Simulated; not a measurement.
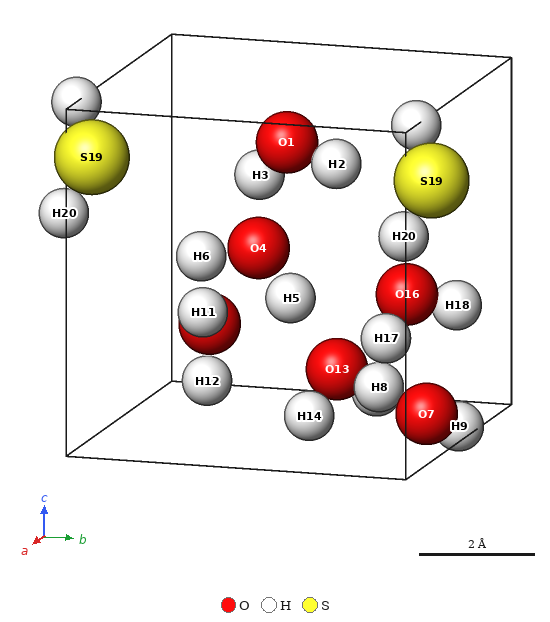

The structure as given in the input (spheres-only view of the cell of the calculation, seen at an oblique angle; atoms are numbered from 1 in the order of the input).

## Run report: H₁₄SO₆, molecular dynamics (part 1 of 2)

H₁₄SO₆ (disordered cell, 21 atoms in the cell), computed with DFT LDA, scalar-relativistic, plane waves, PAW, no spin polarisation.

One setting was made poor on purpose. It belongs to a series of runs on one base structure; here: dynamics from the last frame of the run before. Figures and captions count atoms from 1; the log counts them from 0 in places.

### The input
```yaml
crystal:
  lattice:
    - [6.214465, 0.0, 0.0]
    - [0.0, 6.214465, 0.0]
    - [0.0, 0.0, 6.214465]
  atoms:
    - { symbol: O, position: [0.47839441, 0.48812678, 0.82472753] }
    - { symbol: H, position: [0.48634088, 0.63557966, 0.77439773] }
    - { symbol: H, position: [0.43337099, 0.3931695, 0.71556681] }
    - { symbol: O, position: [0.24843895, 0.33297829, 0.46014944] }
    - { symbol: H, position: [0.24883538, 0.4268977, 0.32227137] }
    - { symbol: H, position: [0.30699045, 0.18218001, 0.43879809] }
    - { symbol: O, position: [0.44273362, 0.88812899, 1.06155321] }
    - { symbol: H, position: [0.40640545, 0.73597385, 1.12047795] }
    - { symbol: H, position: [0.29589371, 0.93693633, 0.99739234] }
    - { symbol: O, position: [0.66990376, 0.32000146, 0.33242426] }
    - { symbol: H, position: [0.81460206, 0.34493959, 0.39806075] }
    - { symbol: H, position: [0.67422923, 0.31349081, 0.16880697] }
    - { symbol: O, position: [0.19838968, 0.54798025, 0.11467533] }
    - { symbol: H, position: [0.3316998, 0.5077324, 0.00648913] }
    - { symbol: H, position: [0.09772992, 0.63375678, 0.03458291] }
    - { symbol: O, position: [0.70104348, 0.91037146, 0.46312878] }
    - { symbol: H, position: [0.81575363, 0.88412383, 0.35963545] }
    - { symbol: H, position: [0.62974686, 1.03447465, 0.42522844] }
    - { symbol: S, position: [-0.04251688, 0.06264259, 0.85712037] }
    - { symbol: H, position: [-0.1402555, -0.05013328, 0.66721995] }
    - { symbol: H, position: [-0.20054571, -0.03170044, 0.97602861] }
basis:
  ecutwfc: 420.0
kpoints:
  mp_grid: { grid: [1, 1, 1] }
hamiltonian:
  xc: lda
scf:
  occupations: { method: fermi_dirac, width: 0.02 }
  lower_state_search: "off"
  convergence: { dr2_threshold: 0.1 }
  max_iter: 88
md:
  timestep: 0.75
  n_steps: 200
  ensemble: nvt_nose_hoover
  temperature: 1000.0
  initial_velocities: maxwell_boltzmann
  seed: 284583
  nose_hoover: { tau: 50.0, chain_length: 1 }
```

Run as:
```bash
dft run input.yaml --threads 1 --pin off --max-ram 3072MiB --backend cpu --events-out ev --progress --plain --runs-dir out
```

### Output
```
Warning: md: disabling space-group detection — thermal motion breaks the input geometry's symmetry, so no spatial operation reduces the k-mesh or symmetrises the density; time reversal is kept, so that k and −k are solved as one point where they differ and the mesh holds both, and exact exchange and, on two spinor components, a DFT+U term hold to it where the run has them: on two components no moment then forms, and a state that bears one, which a typed moment (crystal.atoms[].spin; refused beside efield: under a hybrid functional) reaches, can lie lower, under hf by electronvolts; crystal.symmetry.detect: false (a key that needs symmetry detection or time reversal refuses this as the deck is read) with time_reversal: false beside it drops time reversal too
Warning: scf.convergence.dr2_threshold = 1e-1 eV is looser than this run's default, which is 1e-7 eV or tighter. The error in the forces grows as the threshold's square root, so leave the key out unless less accurate forces are enough
Engine: dft, x86_64-unknown-linux-gnu
Pseudopotentials: kind: paw
Pseudopotential: O, paw, valence charge 6, recommended cutoff 420 eV (normal), O.paw
Pseudopotential: H, paw, valence charge 1, recommended cutoff 420 eV (normal), H.paw
Pseudopotential: S, paw, valence charge 6, recommended cutoff 420 eV (normal), S.paw
Functional definition: SPW92
  exchange = slater_x
  correlation = pw_c
Crystal: 21 atoms, lattice volume = 240.000 Å³
Basis set: ecut = 420 eV, 4697 PW (Γ)
Bands: 49, of which v1, the nominal top of the filled ones, is band 28 counted from 1 (27 counted from 0)
Symmetry: 1 space group operations
k-points: 1
Non-local potential: O, projectors of the file, l = 0: 2, l = 1: 2, l = 2: 1
Non-local potential: H, projectors of the file, l = 0: 2, l = 1: 1
Non-local potential: S, projectors of the file, l = 0: 2, l = 1: 2, l = 2: 2
PAW form: soft (Blöchl's): semilocal exchange-correlation on the pseudo side does not see the compensation charge
PAW frozen core: O, regenerated for the run's functional, and the local potential with it (the file was generated under x = pbe(κ = 0.804, μ = 0.2195149727645171), c = pbe(β = 0.06672455060314922))
PAW frozen core: S, regenerated for the run's functional, and the local potential with it (the file was generated under x = pbe(κ = 0.804, μ = 0.2195149727645171), c = pbe(β = 0.06672455060314922))
PAW one-centre angular grid: O, 110 points (default); XC on 64 Gauss nodes
PAW one-centre angular grid: H, 110 points (default); XC on 64 Gauss nodes
PAW one-centre angular grid: S, 110 points (default); XC on 64 Gauss nodes
Initial density: superposition of atomic densities (neutral atoms: chi_scale 0, normalization atom), corrected by the library's trained network
Initial wavefunctions: pseudopotential atomic-orbital guess
Functional: x = slater, c = lda
SCF iter   1: F=—  HF=-4419.939620 eV  |F-HF|=—  |Δ(HF+E_count)|=         —  Δρ=7.62e-3  dr2=8.88e-2  ethr=1.79e-3  ⟨swp⟩=7.0  Hψ=258  notcnv=0  defer=1
preconditioner: auto → Resta (q_TF=auto, 2.141 Å⁻¹)  ε∞=2.3  [insulator: Δε(μ)=3.360 eV  Ē_g=15.985 eV  σ=0.020 eV  W_gap=1.00  n_scr=32 (ndim 8)  ℏωp=17.9 eV  f_vac=0.247  D(μ)=0.00/eV (n_scr^D=0)  ε∞_Penn≈2.3]
iter 2 did not close the SCF: its close was put off for the readings that it lacked (scf_convergence_deferred on its scf_iter line)
SCF iter   2: F=-4419.905337 eV  HF=-4419.912180 eV  |F-HF|=6.84e-3  |Δ(HF+E_count)|=   2.74e-2  Δρ=3.59e-3  dr2=1.75e-2  ethr=1.59e-4  ⟨swp⟩=3.0  Hψ=91  notcnv=0  defer=15
iter 3 did not close the SCF: its close was put off for the readings that it lacked (scf_convergence_deferred on its scf_iter line)
SCF iter   3: F=-4419.905649 eV  HF=-4419.908539 eV  |F-HF|=2.89e-3  |Δ(HF+E_count)|=   3.64e-3  Δρ=1.43e-3  dr2=4.18e-3  ethr=3.13e-5  ⟨swp⟩=2.0  Hψ=61  notcnv=0  defer=15
iter 4 did not close the SCF: its close was put off for the readings that it lacked (scf_convergence_deferred on its scf_iter line)
SCF iter   4: F=-4419.907688 eV  HF=-4419.907644 eV  |F-HF|=4.43e-5  |Δ(HF+E_count)|=   8.95e-4  Δρ=2.81e-4  dr2=1.80e-4  ethr=7.47e-6  ⟨swp⟩=2.0  Hψ=65  notcnv=0  defer=15
iter 5 did not close the SCF: its close was put off for the readings that it lacked (scf_convergence_deferred on its scf_iter line)
SCF iter   5: F=-4419.907713 eV  HF=-4419.907699 eV  |F-HF|=1.30e-5  |Δ(HF+E_count)|=   5.59e-5  Δρ=1.21e-4  dr2=3.43e-5  ethr=3.21e-7  ⟨swp⟩=2.0  Hψ=54  notcnv=0  defer=15
SCF iter   6: F=-4419.907717 eV  HF=-4419.907719 eV  |F-HF|=1.71e-6  |Δ(HF+E_count)|=   1.94e-5  Δρ=5.79e-5  dr2=6.92e-6  ethr=6.13e-8  ⟨swp⟩=1.0  Hψ=114  notcnv=0
SCF 1 converged in 6 iterations: F = -4419.907717 eV  dr2 = 6.92e-6
  greatest PAW one-centre occupation: 0.863 electrons in one spin orbital (limit 2), on the O atom at site 15 (counted from 0), in its partial waves of l = 0
md step     0: t =     0.00 fs  T =  1000.0 K  F+E_penalty+E_count = -4419.90771720 eV  E_kin = 2.585200 eV  conserved = -4417.32251723 eV  (6 SCF iters)
Initial density: handed on by an earlier stage of this run
Initial wavefunctions: those handed on with the density
iter 1 solved again at ethr=4.34e-5 eV; its pass at ethr=3.10e-3 eV (dr2=2.43e-2 eV) is discarded
SCF iter   1: F=—  HF=-4419.708435 eV  |F-HF|=—  |Δ(HF+E_count)|=         —  Δρ=5.09e-3  dr2=2.42e-2  ethr=4.34e-5  ⟨swp⟩=4.0  Hψ=271  notcnv=0
preconditioner: auto → Resta (q_TF=auto, 2.141 Å⁻¹)  ε∞=2.3  [insulator: Δε(μ)=3.324 eV  Ē_g=16.029 eV  σ=0.020 eV  W_gap=1.00  n_scr=32 (ndim 8)  ℏωp=17.9 eV  f_vac=0.243  D(μ)=0.00/eV (n_scr^D=0)  ε∞_Penn≈2.3]
SCF iter   2: F=-4419.703857 eV  HF=-4419.704822 eV  |F-HF|=9.65e-4  |Δ(HF+E_count)|=   3.61e-3  Δρ=2.34e-3  dr2=5.07e-3  ethr=4.31e-5  ⟨swp⟩=4.0  Hψ=128  notcnv=0
SCF 2 converged in 2 iterations: F = -4419.703857 eV  dr2 = 5.07e-3
md step     1: t =     0.75 fs  T =   925.9 K  F+E_penalty+E_count = -4419.70385719 eV  E_kin = 2.393541 eV  conserved = -4417.31032622 eV  (2 SCF iters)
[... from here on the SCF iterations and repeated set-up lines of each step are left out, up to the last step ...]
SCF 3 converged in 2 iterations: F = -4419.706522 eV  dr2 = 9.17e-3
md step     2: t =     1.50 fs  T =   924.1 K  F+E_penalty+E_count = -4419.70652218 eV  E_kin = 2.388877 eV  conserved = -4417.31773562 eV  (2 SCF iters)
md step     3: t =     2.25 fs  T =   967.2 K  F+E_penalty+E_count = -4419.83351096 eV  E_kin = 2.500283 eV  conserved = -4417.33347746 eV  (2 SCF iters)
md step     4: t =     3.00 fs  T =   983.2 K  F+E_penalty+E_count = -4419.87926170 eV  E_kin = 2.541792 eV  conserved = -4417.33792470 eV  (2 SCF iters)
md step     5: t =     3.75 fs  T =   947.3 K  F+E_penalty+E_count = -4419.78223918 eV  E_kin = 2.448944 eV  conserved = -4417.33397861 eV  (2 SCF iters)
md step     6: t =     4.50 fs  T =   887.5 K  F+E_penalty+E_count = -4419.61932654 eV  E_kin = 2.294386 eV  conserved = -4417.32590064 eV  (2 SCF iters)
md step     7: t =     5.25 fs  T =   848.2 K  F+E_penalty+E_count = -4419.51250622 eV  E_kin = 2.192874 eV  conserved = -4417.32096503 eV  (2 SCF iters)
md step     8: t =     6.00 fs  T =   855.7 K  F+E_penalty+E_count = -4419.53312832 eV  E_kin = 2.212240 eV  conserved = -4417.32273264 eV  (2 SCF iters)
md step     9: t =     6.75 fs  T =   901.7 K  F+E_penalty+E_count = -4419.65809920 eV  E_kin = 2.330990 eV  conserved = -4417.32962458 eV  (2 SCF iters)
md step    10: t =     7.50 fs  T =   951.7 K  F+E_penalty+E_count = -4419.79295337 eV  E_kin = 2.460390 eV  conserved = -4417.33589120 eV  (2 SCF iters)
md step    11: t =     8.25 fs  T =   976.5 K  F+E_penalty+E_count = -4419.85897002 eV  E_kin = 2.524433 eV  conserved = -4417.33876740 eV  (2 SCF iters)
md step    12: t =     9.00 fs  T =   970.4 K  F+E_penalty+E_count = -4419.84332463 eV  E_kin = 2.508549 eV  conserved = -4417.33994746 eV  (2 SCF iters)
md step    13: t =     9.75 fs  T =   943.6 K  F+E_penalty+E_count = -4419.77395353 eV  E_kin = 2.439447 eV  conserved = -4417.34063986 eV  (2 SCF iters)
md step    14: t =    10.50 fs  T =   909.6 K  F+E_penalty+E_count = -4419.68255185 eV  E_kin = 2.351422 eV  conserved = -4417.33825595 eV  (2 SCF iters)
md step    15: t =    11.25 fs  T =   883.2 K  F+E_penalty+E_count = -4419.60934468 eV  E_kin = 2.283220 eV  conserved = -4417.33430455 eV  (2 SCF iters)
md step    16: t =    12.00 fs  T =   874.5 K  F+E_penalty+E_count = -4419.58774347 eV  E_kin = 2.260865 eV  conserved = -4417.33620862 eV  (2 SCF iters)
md step    17: t =    12.75 fs  T =   867.8 K  F+E_penalty+E_count = -4419.57497822 eV  E_kin = 2.243435 eV  conserved = -4417.34214156 eV  (2 SCF iters)
md step    18: t =    13.50 fs  T =   838.4 K  F+E_penalty+E_count = -4419.49649872 eV  E_kin = 2.167329 eV  conserved = -4417.34114267 eV  (2 SCF iters)
md step    19: t =    14.25 fs  T =   792.2 K  F+E_penalty+E_count = -4419.37060318 eV  E_kin = 2.047927 eV  conserved = -4417.33611738 eV  (2 SCF iters)
md step    20: t =    15.00 fs  T =   757.3 K  F+E_penalty+E_count = -4419.27469675 eV  E_kin = 1.957683 eV  conserved = -4417.33203568 eV  (2 SCF iters)
md step    21: t =    15.75 fs  T =   751.3 K  F+E_penalty+E_count = -4419.25797206 eV  E_kin = 1.942280 eV  conserved = -4417.33246479 eV  (2 SCF iters)
md step    22: t =    16.50 fs  T =   766.3 K  F+E_penalty+E_count = -4419.30052443 eV  E_kin = 1.980997 eV  conserved = -4417.33827886 eV  (2 SCF iters)
md step    23: t =    17.25 fs  T =   779.4 K  F+E_penalty+E_count = -4419.33637768 eV  E_kin = 2.014820 eV  conserved = -4417.34253438 eV  (2 SCF iters)
md step    24: t =    18.00 fs  T =   779.0 K  F+E_penalty+E_count = -4419.33059661 eV  E_kin = 2.013749 eV  conserved = -4417.34026923 eV  (2 SCF iters)
md step    25: t =    18.75 fs  T =   780.8 K  F+E_penalty+E_count = -4419.32648248 eV  E_kin = 2.018536 eV  conserved = -4417.33401604 eV  (2 SCF iters)
md step    26: t =    19.50 fs  T =   810.9 K  F+E_penalty+E_count = -4419.40009361 eV  E_kin = 2.096225 eV  conserved = -4417.33284023 eV  (2 SCF iters)
md step    27: t =    20.25 fs  T =   868.8 K  F+E_penalty+E_count = -4419.55333497 eV  E_kin = 2.245905 eV  conserved = -4417.33964517 eV  (2 SCF iters)
md step    28: t =    21.00 fs  T =   916.6 K  F+E_penalty+E_count = -4419.68198678 eV  E_kin = 2.369474 eV  conserved = -4417.34831409 eV  (2 SCF iters)
md step    29: t =    21.75 fs  T =   918.6 K  F+E_penalty+E_count = -4419.68208636 eV  E_kin = 2.374758 eV  conserved = -4417.34690959 eV  (2 SCF iters)
md step    30: t =    22.50 fs  T =   889.1 K  F+E_penalty+E_count = -4419.59383222 eV  E_kin = 2.298569 eV  conserved = -4417.33865744 eV  (2 SCF iters)
md step    31: t =    23.25 fs  T =   872.6 K  F+E_penalty+E_count = -4419.54900603 eV  E_kin = 2.255810 eV  conserved = -4417.34041775 eV  (2 SCF iters)
md step    32: t =    24.00 fs  T =   882.7 K  F+E_penalty+E_count = -4419.57781035 eV  E_kin = 2.282061 eV  conserved = -4417.34691232 eV  (2 SCF iters)
md step    33: t =    24.75 fs  T =   899.1 K  F+E_penalty+E_count = -4419.61947561 eV  E_kin = 2.324279 eV  conserved = -4417.35048057 eV  (2 SCF iters)
md step    34: t =    25.50 fs  T =   902.9 K  F+E_penalty+E_count = -4419.62489229 eV  E_kin = 2.334095 eV  conserved = -4417.35035682 eV  (2 SCF iters)
md step    35: t =    26.25 fs  T =   892.1 K  F+E_penalty+E_count = -4419.59337469 eV  E_kin = 2.306168 eV  conserved = -4417.35112796 eV  (2 SCF iters)
md step    36: t =    27.00 fs  T =   876.6 K  F+E_penalty+E_count = -4419.54764289 eV  E_kin = 2.266068 eV  conserved = -4417.34990520 eV  (2 SCF iters)
md step    37: t =    27.75 fs  T =   874.4 K  F+E_penalty+E_count = -4419.53451838 eV  E_kin = 2.260591 eV  conserved = -4417.34674708 eV  (2 SCF iters)
md step    38: t =    28.50 fs  T =   906.3 K  F+E_penalty+E_count = -4419.60893379 eV  E_kin = 2.342852 eV  conserved = -4417.34359351 eV  (2 SCF iters)
md step    39: t =    29.25 fs  T =   985.3 K  F+E_penalty+E_count = -4419.81082963 eV  E_kin = 2.547128 eV  conserved = -4417.34629359 eV  (2 SCF iters)
md step    40: t =    30.00 fs  T =  1097.1 K  F+E_penalty+E_count = -4420.10466111 eV  E_kin = 2.836223 eV  conserved = -4417.35663488 eV  (2 SCF iters)
md step    41: t =    30.75 fs  T =  1192.1 K  F+E_penalty+E_count = -4420.35537119 eV  E_kin = 3.081902 eV  conserved = -4417.36769954 eV  (2 SCF iters)
md step    42: t =    31.50 fs  T =  1214.0 K  F+E_penalty+E_count = -4420.41075407 eV  E_kin = 3.138417 eV  conserved = -4417.37265483 eV  (2 SCF iters)
md step    43: t =    32.25 fs  T =  1153.6 K  F+E_penalty+E_count = -4420.24076355 eV  E_kin = 2.982187 eV  conserved = -4417.36460639 eV  (2 SCF iters)
md step    44: t =    33.00 fs  T =  1068.1 K  F+E_penalty+E_count = -4420.00234733 eV  E_kin = 2.761330 eV  conserved = -4417.35221238 eV  (2 SCF iters)
md step    45: t =    33.75 fs  T =  1020.5 K  F+E_penalty+E_count = -4419.87189916 eV  E_kin = 2.638304 eV  conserved = -4417.34955647 eV  (2 SCF iters)
md step    46: t =    34.50 fs  T =  1010.2 K  F+E_penalty+E_count = -4419.84384592 eV  E_kin = 2.611454 eV  conserved = -4417.35295646 eV  (2 SCF iters)
md step    47: t =    35.25 fs  T =   999.0 K  F+E_penalty+E_count = -4419.81167728 eV  E_kin = 2.582710 eV  conserved = -4417.35407519 eV  (2 SCF iters)
md step    48: t =    36.00 fs  T =   969.2 K  F+E_penalty+E_count = -4419.72851767 eV  E_kin = 2.505612 eV  conserved = -4417.35246883 eV  (2 SCF iters)
md step    49: t =    36.75 fs  T =   928.8 K  F+E_penalty+E_count = -4419.61894350 eV  E_kin = 2.401214 eV  conserved = -4417.35162332 eV  (2 SCF iters)
md step    50: t =    37.50 fs  T =   890.7 K  F+E_penalty+E_count = -4419.51793185 eV  E_kin = 2.302544 eV  conserved = -4417.35350779 eV  (2 SCF iters)
md step    51: t =    38.25 fs  T =   862.8 K  F+E_penalty+E_count = -4419.44151492 eV  E_kin = 2.230408 eV  conserved = -4417.35340998 eV  (2 SCF iters)
md step    52: t =    39.00 fs  T =   851.8 K  F+E_penalty+E_count = -4419.40814850 eV  E_kin = 2.202044 eV  conserved = -4417.35263264 eV  (2 SCF iters)
md step    53: t =    39.75 fs  T =   871.2 K  F+E_penalty+E_count = -4419.45440362 eV  E_kin = 2.252243 eV  conserved = -4417.35308038 eV  (2 SCF iters)
md step    54: t =    40.50 fs  T =   923.0 K  F+E_penalty+E_count = -4419.58682020 eV  E_kin = 2.386075 eV  conserved = -4417.35636905 eV  (2 SCF iters)
md step    55: t =    41.25 fs  T =   978.2 K  F+E_penalty+E_count = -4419.72662505 eV  E_kin = 2.528792 eV  conserved = -4417.35852505 eV  (2 SCF iters)
md step    56: t =    42.00 fs  T =  1002.9 K  F+E_penalty+E_count = -4419.78319838 eV  E_kin = 2.592570 eV  conserved = -4417.35663054 eV  (2 SCF iters)
md step    57: t =    42.75 fs  T =   986.6 K  F+E_penalty+E_count = -4419.73581510 eV  E_kin = 2.550661 eV  conserved = -4417.35649160 eV  (2 SCF iters)
md step    58: t =    43.50 fs  T =   932.9 K  F+E_penalty+E_count = -4419.59452553 eV  E_kin = 2.411697 eV  conserved = -4417.35933439 eV  (2 SCF iters)
md step    59: t =    44.25 fs  T =   850.5 K  F+E_penalty+E_count = -4419.37575095 eV  E_kin = 2.198812 eV  conserved = -4417.35831811 eV  (2 SCF iters)
md step    60: t =    45.00 fs  T =   769.4 K  F+E_penalty+E_count = -4419.15602883 eV  E_kin = 1.988950 eV  conserved = -4417.35302461 eV  (2 SCF iters)
md step    61: t =    45.75 fs  T =   729.6 K  F+E_penalty+E_count = -4419.05334290 eV  E_kin = 1.886091 eV  conserved = -4417.35762078 eV  (2 SCF iters)
md step    62: t =    46.50 fs  T =   726.7 K  F+E_penalty+E_count = -4419.04977404 eV  E_kin = 1.878601 eV  conserved = -4417.36606533 eV  (2 SCF iters)
md step    63: t =    47.25 fs  T =   718.0 K  F+E_penalty+E_count = -4419.02625490 eV  E_kin = 1.856298 eV  conserved = -4417.36956652 eV  (2 SCF iters)
md step    64: t =    48.00 fs  T =   681.9 K  F+E_penalty+E_count = -4418.92308466 eV  E_kin = 1.762782 eV  conserved = -4417.36471451 eV  (2 SCF iters)
md step    65: t =    48.75 fs  T =   642.3 K  F+E_penalty+E_count = -4418.80751173 eV  E_kin = 1.660361 eV  conserved = -4417.35634931 eV  (2 SCF iters)
SCF 200 converged in 2 iterations: F = -4418.447060 eV  dr2 = 6.52e-3
md step   199: t =   149.25 fs  T =  1202.3 K  F+E_penalty+E_count = -4418.44706021 eV  E_kin = 3.108313 eV  conserved = -4417.33892185 eV  (2 SCF iters)
iter 1 solved again at ethr=1.32e-4 eV; its pass at ethr=3.10e-3 eV (dr2=7.38e-2 eV) is discarded
SCF iter   1: F=—  HF=-4418.533747 eV  |F-HF|=—  |Δ(HF+E_count)|=         —  Δρ=8.73e-3  dr2=7.50e-2  ethr=1.32e-4  ⟨swp⟩=5.0  Hψ=281  notcnv=0
preconditioner: auto → Resta (q_TF=auto, 2.141 Å⁻¹)  ε∞=2.2  [insulator: Δε(μ)=3.427 eV  Ē_g=16.146 eV  σ=0.020 eV  W_gap=1.00  n_scr=32 (ndim 8)  ℏωp=17.9 eV  f_vac=0.279  D(μ)=0.00/eV (n_scr^D=0)  ε∞_Penn≈2.2]
SCF iter   2: F=-4418.514417 eV  HF=-4418.518195 eV  |F-HF|=3.78e-3  |Δ(HF+E_count)|=   1.56e-2  Δρ=3.92e-3  dr2=1.32e-2  ethr=1.32e-4  ⟨swp⟩=4.0  Hψ=130  notcnv=0
SCF 201 converged in 2 iterations: F = -4418.514417 eV  dr2 = 1.32e-2
md step   200: t =   150.00 fs  T =  1229.2 K  F+E_penalty+E_count = -4418.51441667 eV  E_kin = 3.177602 eV  conserved = -4417.34122842 eV  (2 SCF iters)
```

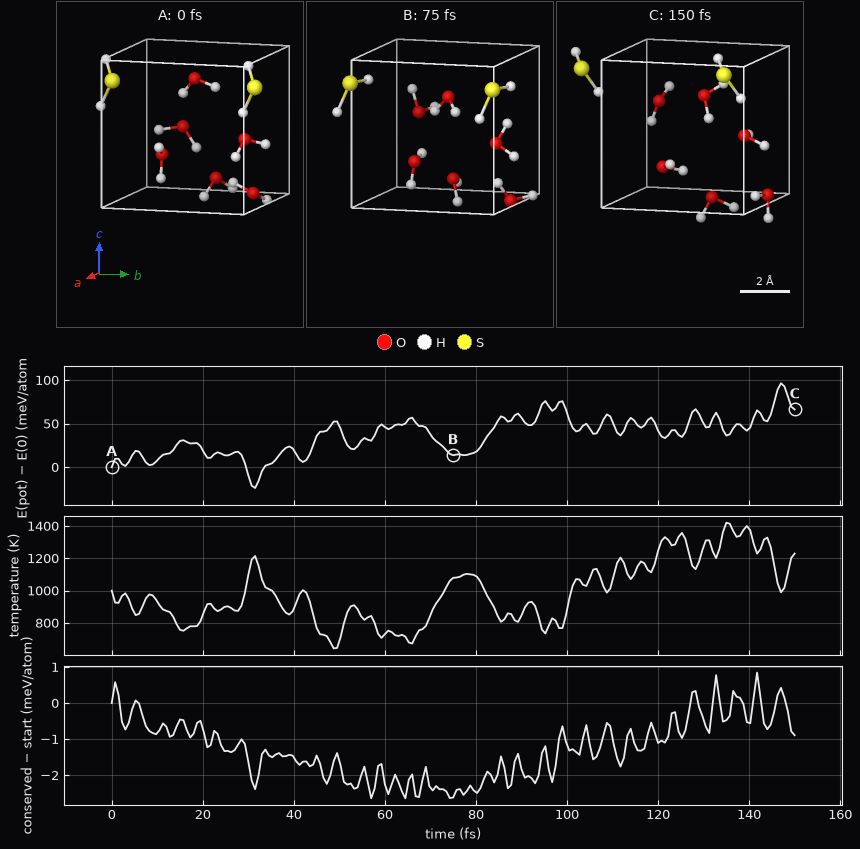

Frames of the molecular dynamics (ball-and-stick, simulation cell, seen slightly off an axis) above the curves, on which the letters mark them. The trajectory kept here has 201 frames over 150 fs. The temperature starts at 1000 K, ranges from 642 to 1420 K and averages 1103 K over the second half. The potential energy ends 66.3 meV/atom above its first value. The conserved quantity stays within 3.5 meV/atom. With the common drift removed, the root-mean-square displacement is 1.50 Å, and H20 has moved furthest (2.55 Å).

The LDA dynamics run behind this (21 atoms in its input) took 52 s on one thread of AMD EPYC 7B13 (Zen 3), with a peak memory of 0.37 GiB. The host was shared, and the program was a development build.
